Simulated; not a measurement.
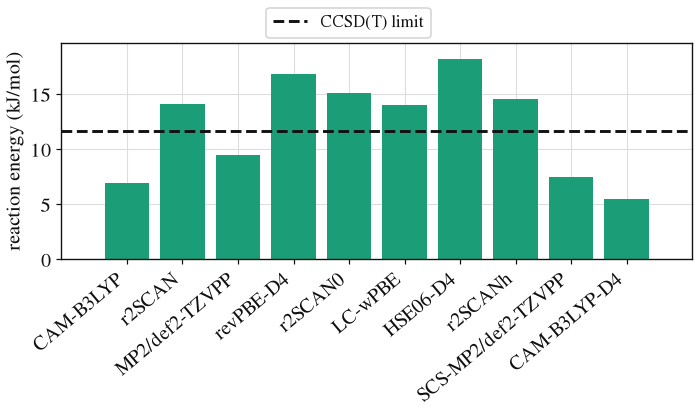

Electronic reaction energy of AlSiH₄Cl ([AlH2][SiH2]Cl) + CH₄O (CO) → CH₇AlOSi (CO[SiH2][AlH2]) + HCl (Cl) (SMILES in brackets) at several levels (functionals in def2-TZVPP unless a basis is named), isolated molecules at PBE0-D4 triple-zeta geometries, minima by their frequencies, no zero-point or thermal terms. The line is frozen-core CCSD(T) at the basis limit (MP2 extrapolated from triple and quadruple zeta, plus CCSD(T) less MP2 in a smaller set). No dispersion term is added to CAM-B3LYP, r2SCAN, r2SCAN0, LC-wPBE and r2SCANh. The distance of MP2/def2-TZVPP and SCS-MP2/def2-TZVPP to the limit includes basis error. The limit lies 4.9 kJ/mol from CCSD(T)/def2-TZVPP, so the line itself is uncertain by a part of that.

**What range do the values span, the line included?**

From 5.5 kJ/mol (CAM-B3LYP-D4) to 18.2 kJ/mol (HSE06-D4).

**Which level comes closest to the line (CCSD(T) limit), and which misses most?**

Closest MP2/def2-TZVPP (9.4 kJ/mol), against 11.7 kJ/mol; farthest HSE06-D4 (18.2 kJ/mol).

Known limits of this run: one conformer of each flexible molecule.
